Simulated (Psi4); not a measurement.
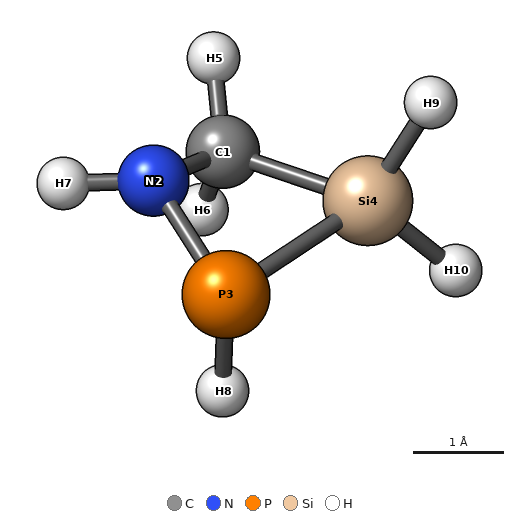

*The structure (ball-and-stick view, seen at a tilt; atoms are numbered from 1 in the order of the input).*

Single-point calculation, with input and output: CH6NPSi (part 1 of 2)

CH6NPSi, SMILES C1NP[SiH2]1, computed with B3LYP/cc-pVTZ, RKS (Psi4 1.11).

The geometry comes from this level: PBE0-D4/def2-TZVP.

### Input file (calc.py)
```python
import psi4

psi4.set_memory(1600000000)
psi4.set_num_threads(1)
psi4.core.set_output_file('psi4.out', False)

geom = psi4.geometry("""
0 1
C     -0.518900     0.753700    -0.280300
N      0.388700     0.867200     0.865200
P      0.973900    -0.716000     1.275900
Si     0.382300    -0.797300    -0.907400
H     -0.525900     1.647300    -0.910700
H     -1.554200     0.512400     0.003600
H      0.126500     1.500500     1.609100
H     -0.253100    -1.393600     1.631500
H      1.493100    -0.499900    -1.848100
H     -0.429200    -1.925500    -1.435800
symmetry c1
""")

psi4.set_options(dict(basis='cc-pVTZ', scf_type='df', basis_guess=True))

energy_value, wavefunction = psi4.energy('b3lyp', return_wfn=True)
print('E =', round(energy_value, 9))
for k, v in sorted(psi4.core.scalar_variables().items()):
    print(f'{k:45s} {v:18.10f}')
```

Launch command:
```bash
python calc.py
```

### The program's output
```
//>>>>>>>>>>>>>>>>>>>>>>>>>>>>>>>>>>>//
  //      Guess SCF, pcseg-0 Basis     //
  //<<<<<<<<<<<<<<<<<<<<<<<<<<<<<<<<<<<//

   => Loading Basis Set <=

    Name: PCSEG-0
    Role: ORBITAL
    Keyword: BASIS

         ---------------------------------------------------------
                           SCF Castup computation
         ---------------------------------------------------------
                                   SCF
                              RKS Reference
                        1 Threads,   1525 MiB Core
         ---------------------------------------------------------

  ==> Geometry <==

    Molecular point group: c1
    Full point group: C1

    Geometry (in Angstrom), charge = 0, multiplicity = 1:

       Center              X                  Y                   Z               Mass
    ------------   -----------------  -----------------  -----------------  -----------------
         C           -0.946648059054     1.011449563180    -0.521256162388    12.000000000000
         N           -0.039048059054     1.124949563180     0.624243837612    14.003074004430
         P            0.546151940946    -0.458250436820     1.034943837612    30.973761998420
         SI          -0.045448059054    -0.539550436820    -1.148356162388    27.976926534650
         H           -0.953648059054     1.905049563180    -1.151656162388     1.007825032230
         H           -1.981948059054     0.770149563180    -0.237356162388     1.007825032230
         H           -0.301248059054     1.758249563180     1.368143837612     1.007825032230
         H           -0.680848059054    -1.135850436820     1.390543837612     1.007825032230
         H            1.065351940946    -0.242150436820    -2.089056162388     1.007825032230
         H           -0.856948059054    -1.667750436820    -1.676756162388     1.007825032230

  Running in c1 symmetry.

  Rotational constants: A =      0.22311  B =      0.15615  C =      0.10148 [cm^-1]
  Rotational constants: A =   6688.62330  B =   4681.19162  C =   3042.30673 [MHz]
  Nuclear repulsion =  222.369200712179634

  Charge       = 0
  Multiplicity = 1
  Electrons    = 48
  Nalpha       = 24
  Nbeta        = 24

  ==> Algorithm <==

  SCF Algorithm Type is DF.
  DIIS enabled.
  MOM disabled.
  Fractional occupation disabled.
  Guess Type is SAD.
  Energy threshold   = 1.00e-06
  Density threshold  = 1.00e-06
  Integral threshold = 1.00e-12

  ==> Primary Basis <==

  Basis Set: PCSEG-0
    Blend: PCSEG-0
    Number of shells: 36
    Number of basis functions: 56
    Number of Cartesian functions: 56
    Spherical Harmonics?: true
    Max angular momentum: 1

  ==> DFT Potential <==

   => LibXC <=

    Version 7.1.2

   => Composite Functional: B3LYP <=

    B3LYP Hyb-GGA Exchange-Correlation Functional

    Deriv               =              1
    GGA                 =           TRUE
    Meta                =          FALSE

    Exchange Hybrid     =           TRUE
    MP2 Hybrid          =          FALSE

   => Exchange Functionals <=

    0.0800   Slater exchange
    0.7200         Becke 88

   => Exact (HF) Exchange <=

    0.2000               HF

   => Correlation Functionals <=

    0.1900   Vosko, Wilk & Nusair (VWN5_RPA)
    0.8100   Lee, Yang & Parr

   => LibXC Density Thresholds  <==

    XC_HYB_GGA_XC_B3LYP:  1.00E-15

   => Molecular Quadrature <=

    Radial Scheme          =       TREUTLER
    Pruning Scheme         =           NONE
    Nuclear Scheme         =       TREUTLER

    Blocking Scheme        =         OCTREE
    BS radius alpha        =              1
    Pruning alpha          =              1
    Radial Points          =             75
    Spherical Points       =            302
    Total Points           =         213591
    Total Blocks           =           1661
    Max Points             =            256
    Max Functions          =             55
    Weights Tolerance      =       1.00E-15

   => Loading Basis Set <=

    Name: (PCSEG-0 AUX)
    Role: JKFIT
    Keyword: DF_BASIS_SCF

  ==> Integral Setup <==

  DFHelper Memory: AOs need 0.015 GiB; user supplied 0.840 GiB.
  SCF_SUBTYPE=INCORE selected. In-core MEM_DF algorithm will be used.
  Using in-core AOs.

  ==> MemDFJK: Density-Fitted J/K Matrices <==

    J tasked:                   Yes
    K tasked:                   Yes
    wK tasked:                   No
    Memory [MiB]:               860
    Algorithm:                 Core
    Schwarz Cutoff:           1E-12
    Mask sparsity (%):       1.2755
    Fitting Condition:        1E-10

   => Auxiliary Basis Set <=

  Basis Set: (PCSEG-0 AUX)
    Blend: DEF2-UNIVERSAL-JKFIT
    Number of shells: 162
    Number of basis functions: 516
    Number of Cartesian functions: 612
    Spherical Harmonics?: true
    Max angular momentum: 4

  Cached 100.0% of DFT collocation blocks in 0.278 [GiB].

  Minimum eigenvalue in the overlap matrix is 9.3583164675E-03.
  Reciprocal condition number of the overlap matrix is 1.8017072811E-03.
    Using symmetric orthogonalization.

  ==> Pre-Iterations <==

  SCF Guess: Superposition of Atomic Densities via on-the-fly atomic UHF (no occupation information).

   -------------------------
    Irrep   Nso     Nmo
   -------------------------
     A         56      56
   -------------------------
    Total      56      56
   -------------------------

  ==> Iterations <==

                           Total Energy        Delta E     RMS |[F,P]|

   @DF-RKS iter SAD:  -726.17130193190974   -7.26171e+02   0.00000e+00
   @DF-RKS iter   1:  -726.06329728141498    1.08005e-01   1.19279e-02 DIIS/ADIIS
   @DF-RKS iter   2:  -725.65138875047376    4.11909e-01   1.91118e-02 DIIS/ADIIS
   @DF-RKS iter   3:  -726.26390171607989   -6.12513e-01   2.36130e-03 DIIS/ADIIS
   @DF-RKS iter   4:  -726.27110483432693   -7.20312e-03   1.21576e-03 DIIS/ADIIS
   @DF-RKS iter   5:  -726.27321083985601   -2.10601e-03   2.31173e-04 DIIS/ADIIS
   @DF-RKS iter   6:  -726.27330950707096   -9.86672e-05   3.83606e-05 DIIS
   @DF-RKS iter   7:  -726.27331272063373   -3.21356e-06   8.27341e-06 DIIS
   @DF-RKS iter   8:  -726.27331288095365   -1.60320e-07   2.96408e-06 DIIS
   @DF-RKS iter   9:  -726.27331290223572   -2.12821e-08   4.66556e-07 DIIS
  Energy and wave function converged.

  ==> Post-Iterations <==

   Electrons on quadrature grid:
      Ntotal   =   47.9999505604 ; deviation = -4.944e-05

    Orbital Energies [Eh]
    ---------------------

    Doubly Occupied:

       1A    -77.046598     2A    -66.104147     3A    -14.323501
       4A    -10.214495     5A     -6.486282     6A     -5.236898
       7A     -4.744872     8A     -4.742647     9A     -4.738696
      10A     -3.677239    11A     -3.675349    12A     -3.674740
      13A     -0.918681    14A     -0.678376    15A     -0.646154
      16A     -0.516616    17A     -0.502286    18A     -0.450869
      19A     -0.427221    20A     -0.364365    21A     -0.337971
      22A     -0.329047    23A     -0.261890    24A     -0.225575

    Virtual:

      25A     -0.015107    26A      0.014337    27A      0.051017
      28A      0.065933    29A      0.078943    30A      0.097975
      31A      0.114854    32A      0.150026    33A      0.165255
      34A      0.217514    35A      0.274307    36A      0.388038
      37A      0.516953    38A      0.567771    39A      0.602492
      40A      0.626583    41A      0.687949    42A      0.694097
      43A      0.723356    44A      0.742450    45A      0.764492
      46A      0.791256    47A      0.826885    48A      0.845122
      49A      0.887770    50A      0.920517    51A      0.971262
      52A      0.992330    53A      1.067909    54A      1.289589
      55A      1.424412    56A      1.440233

    Final Occupation by Irrep:
              A
    DOCC [    24 ]
    NA   [    24 ]
    NB   [    24 ]

  @DF-RKS Final Energy:  -726.27331290223572

   => Energetics <=

    Nuclear Repulsion Energy =            222.3692007121796337
    One-Electron Energy =               -1442.8434613139331759
    Two-Electron Energy =                 541.5532158914271577
    DFT Exchange-Correlation Energy =     -47.3522681919094097
    Empirical Dispersion Energy =           0.0000000000000000
    VV10 Nonlocal Energy =                  0.0000000000000000
    Total Energy =                       -726.2733129022357161

Computation Completed

  //>>>>>>>>>>>>>>>>>>>>>>>>>>>>>>>>>>>//
  //               B3LYP               //
  //<<<<<<<<<<<<<<<<<<<<<<<<<<<<<<<<<<<//

   => Loading Basis Set <=

    Name: CC-PVTZ
    Role: ORBITAL
    Keyword: BASIS

         ---------------------------------------------------------
                                   SCF
                              RKS Reference
                        1 Threads,   1525 MiB Core
         ---------------------------------------------------------

  ==> Geometry <==

    Molecular point group: c1
    Full point group: C1

    Geometry (in Angstrom), charge = 0, multiplicity = 1:

       Center              X                  Y                   Z               Mass
    ------------   -----------------  -----------------  -----------------  -----------------
         C           -0.946648059054     1.011449563180    -0.521256162388    12.000000000000
         N           -0.039048059054     1.124949563180     0.624243837612    14.003074004430
         P            0.546151940946    -0.458250436820     1.034943837612    30.973761998420
         SI          -0.045448059054    -0.539550436820    -1.148356162388    27.976926534650
         H           -0.953648059054     1.905049563180    -1.151656162388     1.007825032230
         H           -1.981948059054     0.770149563180    -0.237356162388     1.007825032230
         H           -0.301248059054     1.758249563180     1.368143837612     1.007825032230
         H           -0.680848059054    -1.135850436820     1.390543837612     1.007825032230
         H            1.065351940946    -0.242150436820    -2.089056162388     1.007825032230
         H           -0.856948059054    -1.667750436820    -1.676756162388     1.007825032230

  Running in c1 symmetry.

  Rotational constants: A =      0.22311  B =      0.15615  C =      0.10148 [cm^-1]
  Rotational constants: A =   6688.62330  B =   4681.19162  C =   3042.30673 [MHz]
  Nuclear repulsion =  222.369200712179634

  Charge       = 0
  Multiplicity = 1
  Electrons    = 48
  Nalpha       = 24
  Nbeta        = 24

  ==> Algorithm <==

  SCF Algorithm Type is DF.
  DIIS enabled.
  MOM disabled.
  Fractional occupation disabled.
  Guess Type is SAD.
  Energy threshold   = 1.00e-06
  Density threshold  = 1.00e-06
  Integral threshold = 1.00e-12

  ==> Primary Basis <==

  Basis Set: CC-PVTZ
    Blend: CC-PVTZ
    Number of shells: 80
    Number of basis functions: 212
    Number of Cartesian functions: 238
    Spherical Harmonics?: true
    Max angular momentum: 3

  ==> DFT Potential <==

   => LibXC <=

    Version 7.1.2

   => Composite Functional: B3LYP <=

    B3LYP Hyb-GGA Exchange-Correlation Functional
```

Cost: the Psi4 run behind this (10 atoms in its input) took 22 s on one thread of Intel Xeon Platinum 8488C (Sapphire Rapids). The host was shared with other jobs.
